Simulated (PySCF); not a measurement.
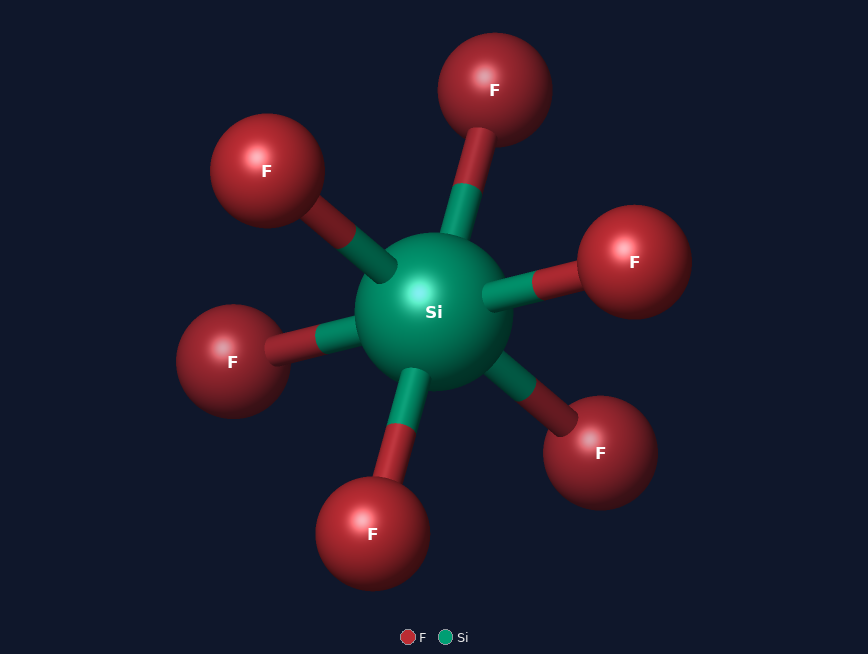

Charge −2, singlet. The computed structure is the end point of a PBE0-D3(BJ)/def2-TZVP optimisation. No frequency run is at hand to confirm it as a minimum. Level of theory: WP04/pcSseg-2 in chloroform (IEF-PCM) (PySCF 2.14.0).

Computed properties:

The species is SiF₆²⁻.
- HOMO energy (Kohn–Sham orbital): −7.80 eV

The WP04/pcSseg-2 NMR shielding run behind this (7 atoms in its input) took 19 s on one thread of Arm Neoverse V2, with a peak memory of 0.98 GiB. The host was shared with other jobs, which can slow a run.
